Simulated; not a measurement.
# F on Ta(110): change of the work function

Wanted: Δφ(θ) for F/Ta(110), starting from the hollow site.

Method: plane-wave DFT, PBE-D3(BJ), built-in PAW, in the first sound run; inputs show where later runs differ.

### Step 1. The structure

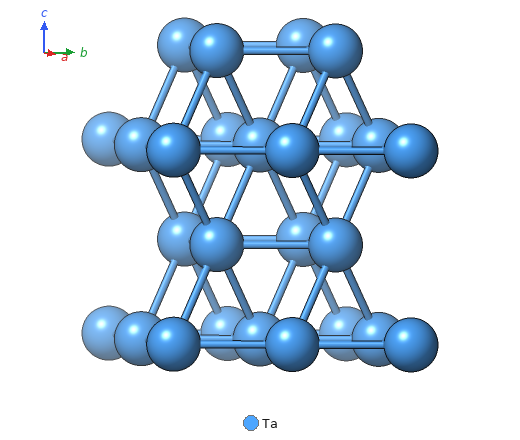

Start, viewed from the side, with the c axis up; tantalum blue. 2×2×1 cells are drawn. Some periodic images of atoms are drawn too.

The cell holds 4 atoms: 4 Ta. Cell: a = 2.867 Å, b = 2.867 Å, c = 25.022 Å, α = 90.0°, β = 90.0°, γ = 70.5°. Vacuum lies along c.

### Step 2. The clean slab

The bare slab comes first, as the zero from which every change is counted. The two lowest layers are held at bulk places and the upper ones relax. The dipole correction removes the false field that a one-sided slab makes across the periodic vacuum, so each face gets a flat vacuum level of its own.

File input.yaml:

```yaml
crystal:
  lattice:
    - [2.3405234457, -1.655, 0.0]
    - [2.3405234457, 1.655, 0.0]
    - [0.0, 0.0, 25.0215703372]
  atoms:
    - { symbol: Ta, position: [0.0, 0.0, 0.3596896549] }
    - { symbol: Ta, position: [0.5, 0.5, 0.453229885] }
    - { symbol: Ta, position: [0.0, 0.0, 0.546770115] }
    - { symbol: Ta, position: [0.5, 0.5, 0.6403103451] }
kpoints:
  mp_grid: { grid: [11, 11, 1] }
hamiltonian:
  xc: pbe
  dispersion: d3bj
scf:
  occupations: { method: fermi_dirac, width: 0.1 }
  convergence: { dr2_threshold: 1.0e-08 }
efield:
  axis: 3
  dipole_correction: true
  ramp_position: 0.97
  ramp_width: 0.06
relax:
  f_tol: 0.02
  max_steps: 60
  constraints: [{ sites: [0, 1] }]
output:
  write_potential: true
  write_density: true
  volumetric_format: npy
```

Launch:

```console
$ dft run input.yaml --threads 4 --pin off --max-ram 6144MiB --backend cpu --events-out ev --progress --plain --runs-dir out
```

Numbers of over 12 decimals in the logs are rounded to 6 here.

The log of the run:

```text
Engine: dft, aarch64-unknown-linux-gnu
Pseudopotentials: kind: paw
Pseudopotential: Ta, paw, valence charge 13, recommended cutoff 420 eV (normal), Ta.paw
Functional definition: PBE
  parameter kappa = 0.804
  parameter beta = 0.066725
  exchange = pbe_x(kappa = kappa, mu = beta*pi^2/3)
  correlation = pbe_c(beta = beta)
Crystal: 4 atoms, lattice volume = 193.845 Å³
Basis set: ecut = 420 eV, 3793 PW (Γ), exchange–correlation on 40×40×360 points (8 copies of the dense FFT grid, shifted against one another)
Bands: 32, of which v1, the nominal top of the filled ones, is band 26 counted from 1 (25 counted from 0)
Symmetry: 4 space group operations
k-points: 36 of 121
Non-local potential: Ta, projectors of the file, l = 0: 3, l = 1: 2, l = 2: 2, l = 3: 1
PAW form: soft (Blöchl's): semilocal exchange-correlation on the pseudo side does not see the compensation charge
PAW one-centre angular grid: Ta, 590 points (default); XC on 64 Gauss nodes
Initial density: superposition of atomic densities (neutral atoms: chi_scale 0, normalization atom), corrected by the library's trained network
Initial wavefunctions: pseudopotential atomic-orbital guess
Functional: x = pbe(κ = 0.804, μ = 0.219515), c = pbe(β = 0.066725)
SCF iter   1: F=—  HF=-39728.703742 eV  |F-HF|=—  |Δ(HF+E_count)|=         —  Δρ=5.74e-3  dr2=1.29e0  ethr=1.77e-3  p=0.000 e·Å  D=2.87e-15 V/Å  ΔV_dip=-0.00 eV  dr2_dipole=4.39e-7  V_vac-E_F(+/−)=4.99/4.99 eV  ⟨swp⟩=7.2  Hψ=5576  notcnv=0
efield: sawtooth ramp at fractional position 0.9700 (set: `efield.ramp_position`, or a place that a band, a saddle search or an elastic batch's reference lends), width 0.0600; the density the first Hamiltonian is built on has a dipole p = 0.000 e·Å; the dipole correction subtracts the counter field D = 2.87e-15 V/Å, which shifts the + side's vacuum level by -0.00 eV against the − side's; the planar-averaged density in the ramp window peaks in size at 1.7e-5 e/Å³
preconditioner: auto → LDOS  [metal: Δε(μ)=0.046 eV  Ē_g=3.857 eV  σ=0.100 eV  W_gap=0.12  n_scr=16 (ndim 8)  ℏωp=11.9 eV  f_vac=0.544  D(μ)=5.13/eV (n_scr^D=16)  β→1.0]
SCF iter   2: F=—  HF=-39728.660831 eV  |F-HF|=—  |Δ(HF+E_count)|=   4.29e-2  Δρ=1.67e-3  dr2=2.11e-2  ethr=1.77e-3  p=0.000 e·Å  D=8.43e-6 V/Å  ΔV_dip=-0.00 eV  dr2_dipole=7.31e-7  V_vac-E_F(+/−)=4.81/4.81 eV  ⟨swp⟩=1.6  Hψ=1466  notcnv=0
SCF iter   3: F=—  HF=-39728.661284 eV  |F-HF|=—  |Δ(HF+E_count)|=   4.53e-4  Δρ=4.43e-4  dr2=2.61e-3  ethr=4.06e-5  p=-0.000 e·Å  D=-7.82e-7 V/Å  ΔV_dip=0.00 eV  dr2_dipole=1.41e-8  V_vac-E_F(+/−)=4.83/4.83 eV  ⟨swp⟩=2.1  Hψ=1567  notcnv=0
SCF iter   4: F=—  HF=-39728.661296 eV  |F-HF|=—  |Δ(HF+E_count)|=   1.19e-5  Δρ=1.28e-4  dr2=3.01e-5  ethr=5.02e-6  p=-0.000 e·Å  D=-7.56e-7 V/Å  ΔV_dip=0.00 eV  dr2_dipole=4.80e-10  V_vac-E_F(+/−)=4.82/4.82 eV  ⟨swp⟩=2.1  Hψ=1523  notcnv=0
SCF iter   5: F=—  HF=-39728.661299 eV  |F-HF|=—  |Δ(HF+E_count)|=   3.08e-6  Δρ=3.69e-5  dr2=2.38e-6  ethr=5.78e-8  p=-0.000 e·Å  D=-7.73e-7 V/Å  ΔV_dip=0.00 eV  dr2_dipole=1.96e-11  V_vac-E_F(+/−)=4.82/4.82 eV  ⟨swp⟩=3.1  Hψ=2302  notcnv=0
SCF iter   6: F=—  HF=-39728.661180 eV  |F-HF|=—  |Δ(HF+E_count)|=   1.19e-4  Δρ=1.37e-5  dr2=8.21e-7  ethr=4.58e-9  p=-0.000 e·Å  D=-2.30e-7 V/Å  ΔV_dip=0.00 eV  dr2_dipole=2.75e-12  V_vac-E_F(+/−)=4.82/4.82 eV  ⟨swp⟩=2.4  Hψ=2082  notcnv=0
SCF iter   7: F=—  HF=-39728.661180 eV  |F-HF|=—  |Δ(HF+E_count)|=   1.32e-7  Δρ=3.01e-6  dr2=2.00e-8  ethr=1.58e-9  p=-0.000 e·Å  D=-1.70e-7 V/Å  ΔV_dip=0.00 eV  dr2_dipole=8.98e-13  V_vac-E_F(+/−)=4.82/4.82 eV  ⟨swp⟩=2.3  Hψ=1940  notcnv=0
SCF iter   8: F=-39728.661180 eV  HF=-39728.661180 eV  |F-HF|=6.36e-9  |Δ(HF+E_count)|=   5.46e-8  Δρ=8.65e-7  dr2=2.50e-9  ethr=1.92e-11  p=-0.000 e·Å  D=-6.89e-8 V/Å  ΔV_dip=0.00 eV  dr2_dipole=8.68e-14  V_vac-E_F(+/−)=4.82/4.82 eV  ⟨swp⟩=10.8  Hψ=8617  notcnv=0
SCF 1 converged in 8 iterations: F = -39728.661180 eV  dr2 = 2.50e-9
  greatest PAW one-centre occupation: 0.999 electrons in one spin orbital (limit 2), on the Ta atom at site 3 (counted from 0), in its partial waves of l = 0
relax step   1: F+E_penalty+E_count = -39728.66117981 eV  Δ(F+E_penalty+E_count) = +0.000e0 eV  max|allowed force component| = 5.566e-1 eV/Å  Δτ_max = 0.0000 Å  (8 SCF iters, accepted)
Initial density: handed on by an earlier stage of this run
Initial wavefunctions: those handed on with the density
iter 1 solved again at ethr=2.87e-3 eV; its pass at ethr=3.10e-3 eV (dr2=1.49e0 eV) is discarded
SCF iter   1: F=—  HF=-39728.772473 eV  |F-HF|=—  |Δ(HF+E_count)|=         —  Δρ=9.92e-3  dr2=1.25e0  ethr=2.87e-3  p=0.000 e·Å  D=6.92e-7 V/Å  ΔV_dip=-0.00 eV  dr2_dipole=3.82e-2  V_vac-E_F(+/−)=4.85/4.85 eV  ⟨swp⟩=1.0  Hψ=4652  notcnv=0
efield: sawtooth ramp at fractional position 0.9700 (set: `efield.ramp_position`, or a place that a band, a saddle search or an elastic batch's reference lends), width 0.0600; the density the first Hamiltonian is built on has a dipole p = 0.000 e·Å; the dipole correction subtracts the counter field D = 6.92e-7 V/Å, which shifts the + side's vacuum level by -0.00 eV against the − side's; the planar-averaged density in the ramp window peaks in size at 8.3e-6 e/Å³
preconditioner: auto → LDOS  [metal: Δε(μ)=0.017 eV  Ē_g=3.962 eV  σ=0.100 eV  W_gap=0.04  n_scr=16 (ndim 8)  ℏωp=11.9 eV  f_vac=0.554  D(μ)=4.69/eV (n_scr^D=16)  β→1.0]
SCF iter   2: F=—  HF=-39728.709717 eV  |F-HF|=—  |Δ(HF+E_count)|=   6.28e-2  Δρ=5.43e-3  dr2=2.94e-1  ethr=2.40e-3  p=0.014 e·Å  D=1.30e-2 V/Å  ΔV_dip=-0.32 eV  dr2_dipole=2.03e-4  V_vac-E_F(+/−)=4.49/4.81 eV  ⟨swp⟩=2.9  Hψ=1799  notcnv=0
SCF iter   3: F=—  HF=-39728.682685 eV  |F-HF|=—  |Δ(HF+E_count)|=   2.70e-2  Δρ=1.76e-3  dr2=3.02e-2  ethr=5.66e-4  p=0.006 e·Å  D=5.49e-3 V/Å  ΔV_dip=-0.14 eV  dr2_dipole=1.67e-3  V_vac-E_F(+/−)=4.69/4.83 eV  ⟨swp⟩=2.9  Hψ=2149  notcnv=0
SCF iter   4: F=—  HF=-39728.678663 eV  |F-HF|=—  |Δ(HF+E_count)|=   4.02e-3  Δρ=3.86e-4  dr2=6.24e-4  ethr=5.81e-5  p=0.006 e·Å  D=5.95e-3 V/Å  ΔV_dip=-0.15 eV  dr2_dipole=1.76e-6  V_vac-E_F(+/−)=4.68/4.83 eV  ⟨swp⟩=2.7  Hψ=1995  notcnv=0
SCF iter   5: F=—  HF=-39728.678814 eV  |F-HF|=—  |Δ(HF+E_count)|=   1.51e-4  Δρ=1.25e-4  dr2=4.95e-5  ethr=1.20e-6  p=0.006 e·Å  D=5.73e-3 V/Å  ΔV_dip=-0.14 eV  dr2_dipole=1.33e-6  V_vac-E_F(+/−)=4.68/4.82 eV  ⟨swp⟩=2.2  Hψ=1637  notcnv=0
SCF iter   6: F=—  HF=-39728.678822 eV  |F-HF|=—  |Δ(HF+E_count)|=   8.31e-6  Δρ=3.75e-5  dr2=1.55e-5  ethr=9.53e-8  p=0.006 e·Å  D=5.44e-3 V/Å  ΔV_dip=-0.14 eV  dr2_dipole=4.09e-6  V_vac-E_F(+/−)=4.69/4.82 eV  ⟨swp⟩=2.7  Hψ=2062  notcnv=0
[...]
preconditioner: auto → LDOS  [metal: Δε(μ)=0.042 eV  Ē_g=3.880 eV  σ=0.100 eV  W_gap=0.10  n_scr=16 (ndim 8)  ℏωp=11.9 eV  f_vac=0.553  D(μ)=5.15/eV (n_scr^D=16)  β→1.0]
SCF iter   2: F=—  HF=-39728.701981 eV  |F-HF|=—  |Δ(HF+E_count)|=   8.81e-3  Δρ=2.21e-3  dr2=2.92e-2  ethr=3.79e-4  p=0.002 e·Å  D=1.59e-3 V/Å  ΔV_dip=-0.04 eV  dr2_dipole=1.09e-3  V_vac-E_F(+/−)=4.79/4.83 eV  ⟨swp⟩=2.0  Hψ=2009  notcnv=0
SCF iter   3: F=—  HF=-39728.698267 eV  |F-HF|=—  |Δ(HF+E_count)|=   3.71e-3  Δρ=7.14e-4  dr2=4.29e-3  ethr=5.62e-5  p=0.004 e·Å  D=3.49e-3 V/Å  ΔV_dip=-0.09 eV  dr2_dipole=4.19e-5  V_vac-E_F(+/−)=4.74/4.83 eV  ⟨swp⟩=2.4  Hψ=2092  notcnv=0
SCF iter   4: F=—  HF=-39728.697521 eV  |F-HF|=—  |Δ(HF+E_count)|=   7.46e-4  Δρ=1.78e-4  dr2=1.57e-4  ethr=8.24e-6  p=0.003 e·Å  D=2.94e-3 V/Å  ΔV_dip=-0.07 eV  dr2_dipole=1.19e-5  V_vac-E_F(+/−)=4.75/4.83 eV  ⟨swp⟩=2.8  Hψ=1945  notcnv=0
SCF iter   5: F=—  HF=-39728.697534 eV  |F-HF|=—  |Δ(HF+E_count)|=   1.34e-5  Δρ=4.67e-5  dr2=1.14e-5  ethr=3.01e-7  p=0.003 e·Å  D=2.70e-3 V/Å  ΔV_dip=-0.07 eV  dr2_dipole=4.41e-9  V_vac-E_F(+/−)=4.76/4.83 eV  ⟨swp⟩=2.1  Hψ=1782  notcnv=0
SCF iter   6: F=—  HF=-39728.697531 eV  |F-HF|=—  |Δ(HF+E_count)|=   3.12e-6  Δρ=1.45e-5  dr2=8.41e-7  ethr=2.18e-8  p=0.003 e·Å  D=2.69e-3 V/Å  ΔV_dip=-0.07 eV  dr2_dipole=8.98e-8  V_vac-E_F(+/−)=4.76/4.83 eV  ⟨swp⟩=2.3  Hψ=1881  notcnv=0
SCF iter   7: F=—  HF=-39728.697408 eV  |F-HF|=—  |Δ(HF+E_count)|=   1.23e-4  Δρ=4.78e-6  dr2=8.41e-8  ethr=1.62e-9  p=0.003 e·Å  D=2.66e-3 V/Å  ΔV_dip=-0.07 eV  dr2_dipole=3.27e-9  V_vac-E_F(+/−)=4.76/4.83 eV  ⟨swp⟩=2.7  Hψ=2081  notcnv=0
SCF iter   8: F=-39728.697408 eV  HF=-39728.697408 eV  |F-HF|=1.17e-8  |Δ(HF+E_count)|=   2.38e-8  Δρ=1.46e-6  dr2=6.00e-9  ethr=1.92e-11  p=0.003 e·Å  D=2.67e-3 V/Å  ΔV_dip=-0.07 eV  dr2_dipole=8.96e-11  V_vac-E_F(+/−)=4.76/4.83 eV  ⟨swp⟩=11.1  Hψ=8978  notcnv=0
SCF 3 converged in 8 iterations: F = -39728.697408 eV  dr2 = 6.00e-9
relax step   3: F+E_penalty+E_count = -39728.69740822 eV  Δ(F+E_penalty+E_count) = -1.870e-2 eV  max|allowed force component| = 9.193e-2 eV/Å  Δτ_max = 0.0407 Å  (8 SCF iters, accepted)
[...]
relax step   4: F+E_penalty+E_count = -39728.69758430 eV  Δ(F+E_penalty+E_count) = -1.761e-4 eV  max|allowed force component| = 4.419e-2 eV/Å  Δτ_max = 0.0275 Å  (8 SCF iters, accepted)
SCF iter   1: F=—  HF=-39728.698835 eV  |F-HF|=—  |Δ(HF+E_count)|=         —  Δρ=1.04e-3  dr2=2.80e-2  ethr=5.61e-4  p=0.003 e·Å  D=2.65e-3 V/Å  ΔV_dip=-0.07 eV  dr2_dipole=5.07e-3  V_vac-E_F(+/−)=4.76/4.83 eV  ⟨swp⟩=2.1  Hψ=1900  notcnv=0
efield: sawtooth ramp at fractional position 0.9700 (set: `efield.ramp_position`, or a place that a band, a saddle search or an elastic batch's reference lends), width 0.0600; the density the first Hamiltonian is built on has a dipole p = 0.003 e·Å; the dipole correction subtracts the counter field D = 2.65e-3 V/Å, which shifts the + side's vacuum level by -0.07 eV against the − side's; the planar-averaged density in the ramp window peaks in size at 6.4e-6 e/Å³
preconditioner: auto → LDOS  [metal: Δε(μ)=0.046 eV  Ē_g=3.885 eV  σ=0.100 eV  W_gap=0.11  n_scr=16 (ndim 8)  ℏωp=11.9 eV  f_vac=0.551  D(μ)=5.11/eV (n_scr^D=16)  β→1.0]
SCF iter   2: F=—  HF=-39728.698249 eV  |F-HF|=—  |Δ(HF+E_count)|=   5.86e-4  Δρ=2.62e-4  dr2=4.83e-4  ethr=5.39e-5  p=0.003 e·Å  D=3.25e-3 V/Å  ΔV_dip=-0.08 eV  dr2_dipole=2.38e-9  V_vac-E_F(+/−)=4.74/4.82 eV  ⟨swp⟩=1.0  Hψ=1440  notcnv=0
SCF iter   3: F=—  HF=-39728.698194 eV  |F-HF|=—  |Δ(HF+E_count)|=   5.49e-5  Δρ=1.32e-4  dr2=2.07e-4  ethr=9.30e-7  p=0.003 e·Å  D=2.76e-3 V/Å  ΔV_dip=-0.07 eV  dr2_dipole=2.91e-5  V_vac-E_F(+/−)=4.76/4.82 eV  ⟨swp⟩=2.8  Hψ=2124  notcnv=0
SCF iter   4: F=—  HF=-39728.698185 eV  |F-HF|=—  |Δ(HF+E_count)|=   8.58e-6  Δρ=4.91e-5  dr2=3.78e-5  ethr=3.99e-7  p=0.003 e·Å  D=2.80e-3 V/Å  ΔV_dip=-0.07 eV  dr2_dipole=2.97e-6  V_vac-E_F(+/−)=4.76/4.83 eV  ⟨swp⟩=1.8  Hψ=1442  notcnv=0
SCF iter   5: F=—  HF=-39728.698175 eV  |F-HF|=—  |Δ(HF+E_count)|=   9.94e-6  Δρ=1.19e-5  dr2=2.26e-6  ethr=7.27e-8  p=0.003 e·Å  D=2.78e-3 V/Å  ΔV_dip=-0.07 eV  dr2_dipole=4.67e-7  V_vac-E_F(+/−)=4.76/4.83 eV  ⟨swp⟩=1.3  Hψ=1254  notcnv=0
SCF iter   6: F=—  HF=-39728.698054 eV  |F-HF|=—  |Δ(HF+E_count)|=   1.21e-4  Δρ=2.41e-6  dr2=5.53e-8  ethr=4.35e-9  p=0.003 e·Å  D=2.76e-3 V/Å  ΔV_dip=-0.07 eV  dr2_dipole=2.29e-9  V_vac-E_F(+/−)=4.76/4.83 eV  ⟨swp⟩=2.2  Hψ=1669  notcnv=0
SCF iter   7: F=-39728.698054 eV  HF=-39728.698054 eV  |F-HF|=2.84e-9  |Δ(HF+E_count)|=   1.64e-8  Δρ=8.38e-7  dr2=2.98e-9  ethr=1.92e-11  p=0.003 e·Å  D=2.75e-3 V/Å  ΔV_dip=-0.07 eV  dr2_dipole=4.84e-11  V_vac-E_F(+/−)=4.76/4.83 eV  ⟨swp⟩=11.1  Hψ=9107  notcnv=0
SCF 5 converged in 7 iterations: F = -39728.698054 eV  dr2 = 2.98e-9
relax step   5: F+E_penalty+E_count = -39728.69805434 eV  Δ(F+E_penalty+E_count) = -4.700e-4 eV  max|allowed force component| = 1.565e-3 eV/Å  Δτ_max = 0.0148 Å  (7 SCF iters, accepted)
NSCF: frozen V_eff on 36 k-points
the band table was solved once a step of the walk had ended and its energy, with any forces and stress, was formed, with the checks that follow a solve (5942 applications of the Hamiltonian). They found nothing against the state; the energy, forces and stress were not computed again (output.eigenvalues in the input reference)
SCF converged after 7 iterations
Free energy (F): -39728.698054 eV
Harris-Foulkes:  -39728.698054 eV  (|F-HF|=2.84e-9)
Internal energy: -39728.526910 eV  (E = F + TS)
E sigma→0 (E₀):  -39728.612482 eV
Entropy (-TS):   -0.171145 eV (-42.786 meV/atom)
Fermi energy:    4.105969 eV
Dipole field:    D = 0.002755 V/Å  (p = 0.002952 e·Å, saw-weighted, corrected)
Work function:   Φ+ = 4.7565 eV   Φ− = 4.8254 eV
Levels:          The Fermi level and band energies are counted from a zero that moves with the ramp; work functions are not
--- Per-component energies (eV) ---
  E_band       = -1175.884434
  E_kinetic    = 1458.816433
  E_local      = -56101.221494  (includes V_loc(G=0)·N_el)
  E_nonlocal   = 60.011433
  E_hartree    = 27334.641718
  E_xc         = -870.452392
  E_vxc        = -811.668113  (∫ρ·V_xc dr)
  E_paw        = -33586.091685  (= ΣΔE_a)
  E_vpaw       = -451.119195  (= ΣTr[D̂ρ^β])
  E_aug_tail   = 0.000572  (compensation charges beyond the density's cutoff)
  E_efield     = 0.000004  (sawtooth field / dipole correction)
  E_vefield    = 0.006208  (∫n·V_field dr)
  E_ewald      = 21977.678889
  E_disp       = -1.910388  (pairwise vdW)
  E_smearing   = -0.171145  (= −TS)
  E_closure    = 0.000000  (closes the sum)
  Σ components = -39728.698054   (vs F -39728.698054, Δ=0.00e0)
--- Forces (eV/Å), atoms counted from 1 ---
  atom   1  Ta     0.00000000     0.00000000     0.55980910
  atom   2  Ta     0.00000000     0.00000000    -0.55869252
  atom   3  Ta     0.00000000     0.00000000     0.00042759
  atom   4  Ta     0.00000000     0.00000000    -0.00156468
  max |Σ_I F_I| component: 2.05e-5 eV/Å
--- Band table (eV; the first three rows and the last of 36) ---
  k-point 0: bands = [... 22 lower, 3.5967, 3.7864, 3.9038, 4.4707, 4.5590, 4.7248, 5.0330, 5.4187, ... 2 higher]
  k-point 1: bands = [... 22 lower, 3.5012, 3.7607, 3.8939, 4.2123, 4.4701, 4.8023, 5.0498, 5.1679, ... 2 higher]
  k-point 2: bands = [... 22 lower, 3.3219, 3.5721, 3.7213, 3.8586, 4.0774, 4.3273, 5.3683, 5.5137, ... 2 higher]
  k-point 35: bands = [... 22 lower, 2.7355, 3.3353, 3.9133, 5.4500, 5.6014, 6.2736, 6.5911, 6.8545, ... 2 higher]
--- Relaxed structure (5 steps of the walk, 5 accepted, 0 SCFs on fresh bases) ---
  F+E_penalty+E_count = -39728.69805434 eV   max|allowed force component| = 1.565e-3 eV/Å
  atoms:
    - { symbol: Ta, position: [0.0, 0.0, 0.3596896549] }
    - { symbol: Ta, position: [0.5, 0.5, 0.453230] }
    - { symbol: Ta, position: [0.0, 0.0, 0.545504] }
    - { symbol: Ta, position: [0.5, 0.5, 0.634660] }
```

Elapsed: 64 s, on 4 threads of Arm Neoverse N1, shared host; peak memory 0.54 GiB; 2.7 min of CPU time.

Step by step:

| step | energy less that of the first step (eV) | largest force component (eV/Å) |
| --- | --- | --- |
| 1 | 0.0000 | 0.5566 |
| 2 | -0.0175 | 0.5943 |
| 3 | -0.0362 | 0.0919 |
| 4 | -0.0364 | 0.0442 |
| 5 | -0.0369 | 0.0016 |

The run keeps the 4 symmetry operations that it works with, so distortions that break them were not tested.

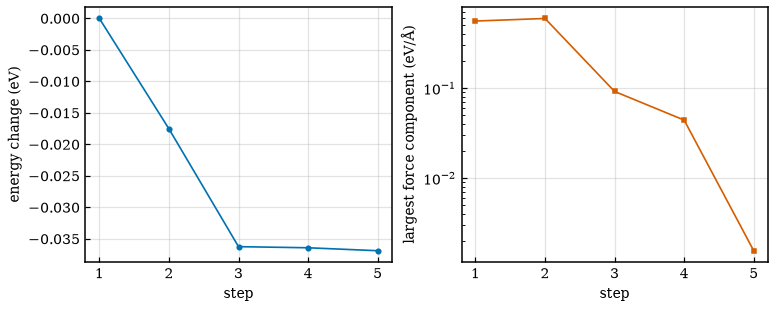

Energy and largest force along the relaxation.

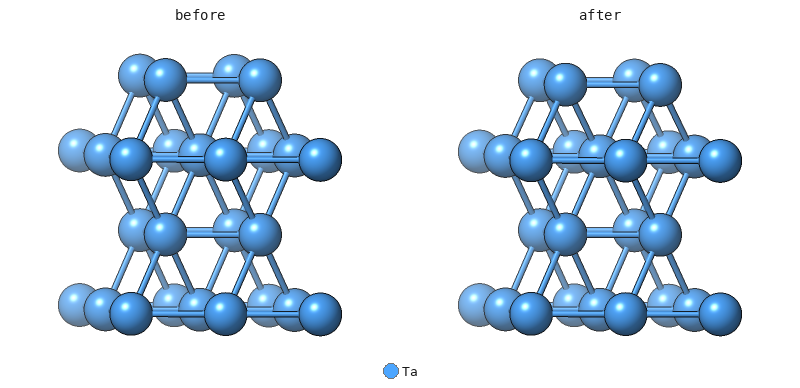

Before and after, at one scale.

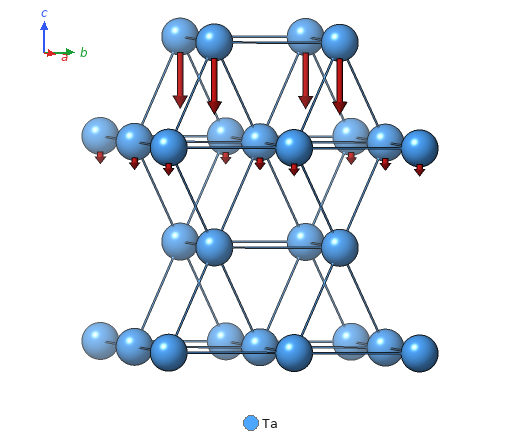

Displacements in the relaxation, exaggerated; the longest in the cell stands for 0.14 Å. 2×2×1 cells are drawn. Some periodic images of atoms are drawn too.

The atoms that moved most (Å):

| atom | dx | dy | dz | length |
| --- | --- | --- | --- | --- |
| Ta4 | 0.000 | 0.000 | -0.141 | 0.141 |
| Ta3 | 0.000 | 0.000 | -0.032 | 0.032 |

The relaxed structure:

```xyz
4
Lattice="2.3405 -1.6550 0.0000 2.3405 1.6550 0.0000 0.0000 0.0000 25.0216" Properties=species:S:1:pos:R:3
Ta    0.0000    0.0000    9.0000
Ta    2.3405    0.0000   11.3405
Ta    0.0000    0.0000   13.6494
Ta    2.3405    0.0000   15.8802
```

Numbers from this step:

```
energy at zero smearing        : -39728.6125 eV
work function, upper face      : 4.756 eV
work function, lower face      : 4.825 eV
dipole along the normal        : 0.002952 e·Å
step between the vacuum levels : -0.06894 eV
```

Running mean over 2.341 Å of the planar mean; the ramp of the sawtooth is left out. Electron's electrostatic potential energy less the Fermi level against z:

| z (Å) | electron's electrostatic potential energy less the Fermi level (eV) |
| --- | --- |
| 4 | 4.82 |
| 5 | 4.81 |
| 6 | 4.63 |
| 7 | 2.96 |
| 8 | -5.20 |
| 9 | -10.1 |
| 10 | -10.0 |
| 11 | -9.99 |
| 12 | -10.2 |
| 13 | -10.2 |
| 14 | -10.4 |
| 15 | -11.0 |
| 16 | -10.1 |
| 17 | -4.03 |
| 18 | 3.34 |
| 19 | 4.61 |
| 20 | 4.74 |
| 21 | 4.76 |

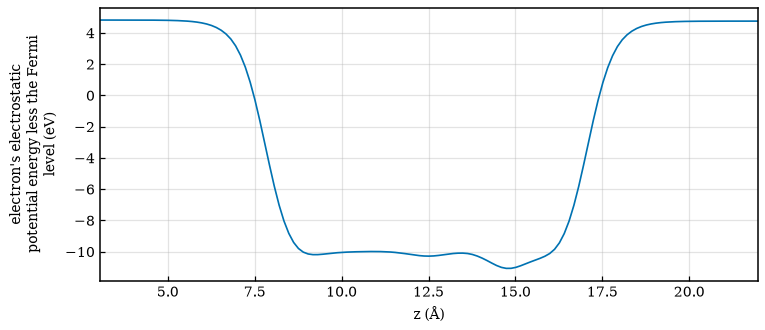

Electron's electrostatic potential energy less the Fermi level against z.

The relaxation took 5 steps and lowered the energy by 0.037 eV; the largest force on the free atoms ends at 0.0016 eV/Å.

The work function of the upper face is 4.76 eV.

[end of part 1 of 5]

[Logs are printed without paths, hosts, clocks, repeated set-up lines and the standing remarks that a program may print on its own settings, such as how far it seeks lower states.]

[Hosts, paths, dates, database ids (printed as entryN), source tags and the programs' standing remarks are cut or masked in the printed files.]

[Maps of the electrostatic potential energy from the program leave out the sawtooth potential of an applied field or a dipole correction, so their vacuum need not be flat; planar profiles and work functions include it.]
